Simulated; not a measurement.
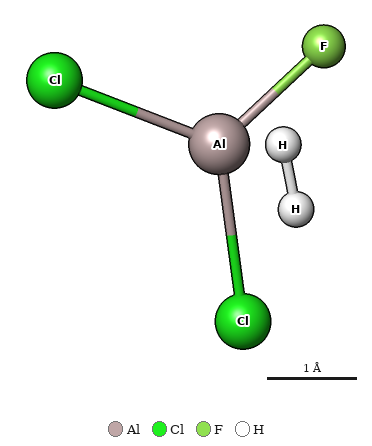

Figure 1. The input geometry (ball-and-stick view, seen at a tilt). Sticks mark near contacts.

**Run report: AlH₂Cl₂F, nudged elastic band**

The run: nudged elastic band of AlH₂Cl₂F. Method and program: RKS PBE-D4/def2-SVP.

It belongs to a series of runs on one base structure; here: band between the two ends.

What the program printed
```
Engine: dft, aarch64-unknown-linux-gnu
Functional definition: PBE
  parameter kappa = 0.804
  parameter beta = 0.06672455060314922
  exchange = pbe_x(kappa = kappa, mu = beta*pi^2/3)
  correlation = pbe_c(beta = beta)
847 factors; their error is unknown
mean field evaluation 1: about -34365.2732 eV, gradient 3.9e1 eV
mean field evaluation 2: about -34352.1068 eV, gradient 9.9e1 eV
mean field evaluation 4: about -34367.9000 eV, gradient 4.0e0 eV
mean field evaluation 8: about -34367.8887 eV, gradient 7.2e-2 eV
mean field evaluation 16: about -34367.8887 eV, gradient 8.4e-6 eV
mean field -34367.88873369 eV, -1262.9966155714 hartree, gradient 8.4e-6 eV, S^2 0.000000; 0 other end points of the search recorded, 0 dependent functions left out
the calculation of the forces begins
reference -34367.88876896 eV, -1262.9966168674 hartree; 29, 29 occupied and 49, 49 virtual orbitals, 847 factors
847 factors; their error is unknown
mean field evaluation 32: about -34366.8187 eV, gradient 7.2e-5 eV
mean field -34366.81871135 eV, -1262.9572929757 hartree, gradient 7.2e-5 eV, S^2 0.000000; 0 other end points of the search recorded, 0 dependent functions left out
[... from here on the field's lines of each further geometry are left out, up to the last ...]
NEB iter   1: max|band force component| = 5.030e0 eV/Å  barrier→ = 1.7986 eV  barrier← = 0.7215 eV  Δτ_max = 0.2000 Å  (173 SCF iters)
NEB iter   2: max|band force component| = 2.236e0 eV/Å  barrier→ = 1.2513 eV  barrier← = 0.1743 eV  Δτ_max = 0.2000 Å  (153 SCF iters)
NEB iter   3: max|band force component| = 1.022e0 eV/Å  barrier→ = 1.1870 eV  barrier← = 0.1100 eV  Δτ_max = 0.1943 Å  (151 SCF iters)
NEB iter   4: max|band force component| = 7.510e-1 eV/Å  barrier→ = 1.3624 eV  barrier← = 0.2853 eV  Δτ_max = 0.1012 Å  (142 SCF iters)
NEB iter   5: max|band force component| = 8.776e-1 eV/Å  barrier→ = 1.2969 eV  barrier← = 0.2199 eV  Δτ_max = 0.0508 Å  (134 SCF iters)
NEB iter   6: max|band force component| = 4.201e-1 eV/Å  barrier→ = 1.2190 eV  barrier← = 0.1420 eV  CI = image 3  Δτ_max = 0.0511 Å  (134 SCF iters)
NEB iter   7: max|band force component| = 3.184e-1 eV/Å  barrier→ = 1.2118 eV  barrier← = 0.1347 eV  CI = image 3  Δτ_max = 0.1025 Å  (133 SCF iters)
NEB iter   8: max|band force component| = 1.739e-1 eV/Å  barrier→ = 1.1986 eV  barrier← = 0.1216 eV  CI = image 3  Δτ_max = 0.0123 Å  (131 SCF iters)
NEB iter   9: max|band force component| = 6.348e-2 eV/Å  barrier→ = 1.1977 eV  barrier← = 0.1206 eV  CI = image 3  Δτ_max = 0.0088 Å  (128 SCF iters)
the calculation of the forces begins
reference -34366.81147605 eV, -1262.9570270834 hartree; 29, 29 occupied and 49, 49 virtual orbitals, 847 factors
847 factors; their error is unknown
mean field evaluation 512: about -34366.7432 eV, gradient 2.3e-1 eV
mean field -34366.69491977 eV, -1262.9527437190 hartree, gradient 2.0e-5 eV, S^2 0.000000; 1 other end points of the search recorded, 0 dependent functions left out
the calculation of the forces begins
reference -34366.69495572 eV, -1262.9527450401 hartree; 29, 29 occupied and 49, 49 virtual orbitals, 847 factors
NEB iter  10: max|band force component| = 2.397e-2 eV/Å  barrier→ = 1.1976 eV  barrier← = 0.1206 eV  CI = image 3  Δτ_max = 0.0000 Å  (249 SCF iters)
```

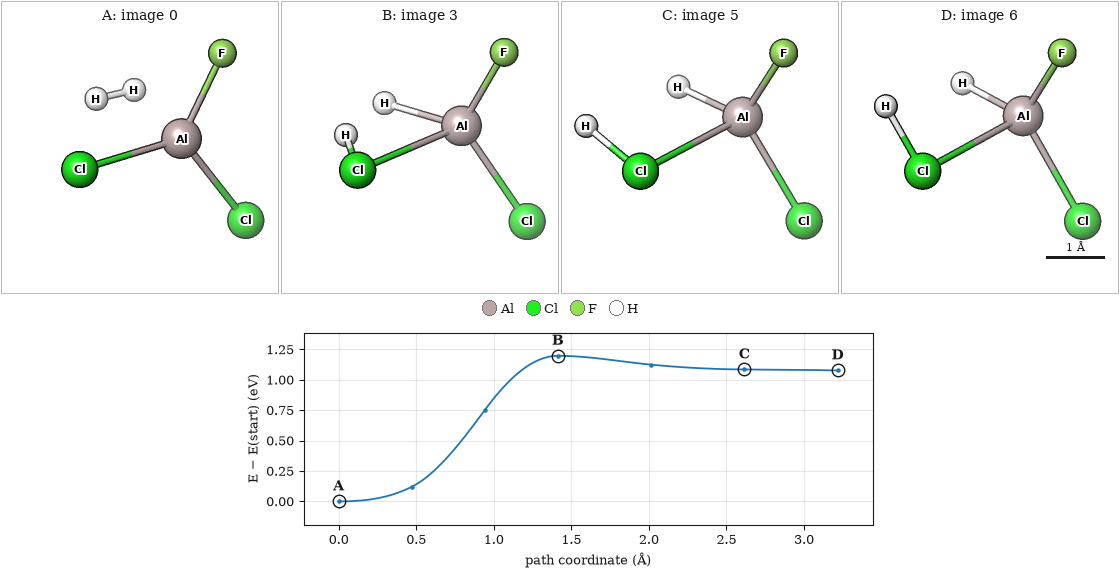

Figure 2. Images of the last band (counted from 0; ball-and-stick, seen at a tilt) above the energy along the path; the line is a cubic interpolation that uses the forces. The highest image is number 3, 1.198 eV above the start and 0.121 eV above the end (the climbing image); the end lies 1.077 eV above the start. The path is 3.22 Å long. The band converged in 10 iterations.

```
Total energy: -34366.83138882 eV, -1262.9577588641 hartree
Atom 0 at     0.134265    -0.458239    -0.120527 Å, force    -0.009031     0.001327    -0.009855 eV/Å
Atom 1 at     0.123393     0.100718     2.275377 Å, force     0.001853    -0.003773     0.001991 eV/Å
Atom 2 at     1.845101     0.369442    -1.017127 Å, force    -0.005921    -0.001818     0.003558 eV/Å
Atom 3 at    -1.389411    -0.047676    -0.680641 Å, force     0.013963    -0.002906     0.004309 eV/Å
Atom 4 at     0.264478    -1.949264     0.552655 Å, force     0.000607     0.002488     0.001547 eV/Å
Atom 5 at     0.214375    -1.202481     1.755262 Å, force    -0.001471     0.004681    -0.001550 eV/Å
Dipole moment:     0.079706    -0.232978     0.418793 e Å
this run last wrote the band of iteration 10 to [file]
```

The last band as extended XYZ (Å, eV, eV/Å)
```
6
Properties=species:S:1:pos:R:3:forces:R:3 image=0 energy=-34368.02898
Al    0.0726    0.0808    0.2422    0.0181   0.0039   0.0037
Cl    0.0059    0.7235    2.2395   -0.0052  -0.0011  -0.0085
Cl    1.8320    0.2121   -0.8873   -0.0094   0.0009   0.0032
F    -1.3589   -0.2217   -0.5610   -0.0034   0.0028   0.0054
H     0.3560   -2.1061    0.4960    0.0061  -0.0146   0.0083
H     0.2846   -1.8760    1.2358   -0.0062   0.0082  -0.0121
6
Properties=species:S:1:pos:R:3:forces:R:3 image=1 energy=-34367.90868
Al    0.0963   -0.0378    0.1644   -0.0317   0.3192   0.1846
Cl    0.0567    0.4311    2.2354   -0.0443   0.3453   0.0002
Cl    1.8267    0.2987   -0.9671   -0.0100  -0.0974   0.0354
F    -1.3555   -0.1817   -0.6486    0.0312  -0.0975   0.0485
H     0.3051   -2.0476    0.6484    0.0214  -0.1555  -0.0610
H     0.2629   -1.6501    1.3325    0.0334  -0.3141  -0.2077
6
Properties=species:S:1:pos:R:3:forces:R:3 image=2 energy=-34367.27714
Al    0.1206   -0.2655    0.0364   -0.0601   0.7822   0.6315
Cl    0.0971    0.2052    2.2306   -0.0491   0.4712  -0.1904
Cl    1.8343    0.3482   -1.0041   -0.0253  -0.1971   0.0180
F    -1.3803   -0.1141   -0.6835    0.0533  -0.2131   0.0089
H     0.2834   -1.9391    0.6990    0.0022   0.0350   0.6226
H     0.2371   -1.4221    1.4865    0.0790  -0.8782  -1.0906
6
Properties=species:S:1:pos:R:3:forces:R:3 image=3 energy=-34366.83135
Al    0.1343   -0.4582   -0.1205   -0.0090   0.0013  -0.0099
Cl    0.1234    0.1007    2.2754    0.0019  -0.0038   0.0020
Cl    1.8451    0.3694   -1.0171   -0.0059  -0.0018   0.0036
F    -1.3894   -0.0477   -0.6806    0.0140  -0.0029   0.0043
H     0.2645   -1.9493    0.5527    0.0006   0.0025   0.0015
H     0.2144   -1.2025    1.7553   -0.0015   0.0047  -0.0015
6
Properties=species:S:1:pos:R:3:forces:R:3 image=4 energy=-34366.90433
Al    0.1517   -0.5447   -0.2598    0.0069  -0.0319  -0.0330
Cl    0.0895    0.1047    2.2582   -0.0020   0.0338  -0.0034
Cl    1.8311    0.5078   -0.9876   -0.0042   0.0187  -0.0050
F    -1.3712   -0.0083   -0.7192    0.0049   0.0145  -0.0017
H     0.3008   -2.0472    0.2488   -0.0036  -0.0206  -0.0648
H     0.1903   -1.1996    2.2246   -0.0020  -0.0145   0.1079
6
Properties=species:S:1:pos:R:3:forces:R:3 image=5 energy=-34366.94390
Al    0.2293   -0.5961   -0.3363    0.0052   0.0021  -0.0061
Cl    0.1651    0.0850    2.1995    0.0016  -0.0045   0.0025
Cl    1.8123    0.6675   -0.9476   -0.0018   0.0007   0.0012
F    -1.3281   -0.0889   -0.7129   -0.0016  -0.0014   0.0013
H     0.4582   -2.1311   -0.0138   -0.0005  -0.0037  -0.0037
H    -0.1446   -1.1240    2.5761   -0.0029   0.0067   0.0048
6
Properties=species:S:1:pos:R:3:forces:R:3 image=6 energy=-34366.95193
Al    0.2998   -0.6408   -0.3414    0.0019  -0.0181  -0.0039
Cl    0.3531   -0.0238    2.2018    0.0177   0.0059   0.0015
Cl    1.7595    0.7698   -0.9388    0.0033   0.0081  -0.0014
F    -1.3137   -0.2141   -0.5508   -0.0035  -0.0015   0.0066
H     0.6339   -2.1797   -0.1740    0.0025   0.0050  -0.0082
H    -0.5404   -0.8989    2.5684   -0.0220   0.0006   0.0053
```

This output came from the following input.

The input
```yaml
crystal:
  periodic: [false, false, false]
  atoms:
    - { symbol: Al, position_ang: [0.072613, 0.080762, 0.242175] }
    - { symbol: Cl, position_ang: [0.005889, 0.72346, 2.239455] }
    - { symbol: Cl, position_ang: [1.831988, 0.212085, -0.887328] }
    - { symbol: F, position_ang: [-1.358886, -0.221717, -0.561047] }
    - { symbol: H, position_ang: [0.35603, -2.106093, 0.495982] }
    - { symbol: H, position_ang: [0.284567, -1.875997, 1.235763] }
basis:
  gaussian: { orbitals: def2-SVP }
hamiltonian:
  xc: pbe
  dispersion: d4
neb:
  order_check: false
  images: 5
  f_tol: 0.03
  max_iterations: 60
  final_atoms:
    - { symbol: Al, position_ang: [0.29980294, -0.64084657, -0.34144829] }
    - { symbol: Cl, position_ang: [0.35306289, -0.02383407, 2.2017518] }
    - { symbol: Cl, position_ang: [1.7594777, 0.76983, -0.93883258] }
    - { symbol: F, position_ang: [-1.31367044, -0.21408543, -0.55083408] }
    - { symbol: H, position_ang: [0.63392188, -2.17965448, -0.17400266] }
    - { symbol: H, position_ang: [-0.54039398, -0.89890945, 2.56836582] }
  initial_path:
    images:
      - { positions_ang: [[0.072613, 0.080762, 0.242175], [0.005889, 0.72346, 2.239455], [1.831988, 0.212085, -0.887328], [-1.358886, -0.221717, -0.561047], [0.35603, -2.106093, 0.495982], [0.284567, -1.875997, 1.235763]] }
      - { positions_ang: [[0.04234704, 0.04731978, 0.15687185], [-0.00049285, 0.4992664, 2.34806965], [1.85794006, 0.14577769, -0.9694622], [-1.40009402, -0.17798098, -0.65880306], [0.38079913, -1.97419243, 0.53675853], [0.31170164, -1.72769047, 1.35156523]] }
      - { positions_ang: [[0.01208108, 0.01387757, 0.07156869], [-0.0068747, 0.27507281, 2.4566843], [1.88389212, 0.07947038, -1.05159639], [-1.44130204, -0.13424495, -0.75655911], [0.40556826, -1.84229185, 0.57753506], [0.33883627, -1.57938395, 1.46736746]] }
      - { positions_ang: [[-0.01818488, -0.01956465, -0.01373446], [-0.01325654, 0.05087921, 2.56529895], [1.90984417, 0.01316307, -1.13373059], [-1.48251006, -0.09050893, -0.85431517], [0.43033739, -1.71039128, 0.61831159], [0.36597091, -1.43107742, 1.58316968]] }
      - { positions_ang: [[0.08781106, -0.22665862, -0.12297241], [0.10884993, 0.02597478, 2.44411657], [1.85972202, 0.26538538, -1.06876459], [-1.42623018, -0.13170109, -0.75315481], [0.49819889, -1.86681235, 0.35420684], [0.06384928, -1.2536881, 1.91156839]] }
      - { positions_ang: [[0.193807, -0.4337526, -0.23221035], [0.23095641, 0.00107036, 2.32293419], [1.80959986, 0.51760769, -1.00379858], [-1.36995031, -0.17289326, -0.65199445], [0.56606038, -2.02323341, 0.09010209], [-0.23827235, -1.07629878, 2.23996711]] }
      - { positions_ang: [[0.29980294, -0.64084657, -0.34144829], [0.35306289, -0.02383407, 2.2017518], [1.7594777, 0.76983, -0.93883258], [-1.31367044, -0.21408543, -0.55083408], [0.63392188, -2.17965448, -0.17400266], [-0.54039398, -0.89890945, 2.56836582]] }
```

Run as:
```bash
dft run input.yaml --threads 1 --pin off --max-ram 2048MiB --backend cpu --events-out ev --progress --plain --runs-dir out
```

Summary

| quantity | value |
| --- | --- |
| outcome | converged |
| highest image above the start | 1.198 eV |
| highest image above the end | 0.121 eV |
| hardware | 1 thread of Arm Neoverse V2, 24 GiB of memory available, shared host |
| wall time | 94 s |
| peak memory | 0.14 GiB |

Notes

Whether the highest image is a saddle point, and of what order, was not checked.
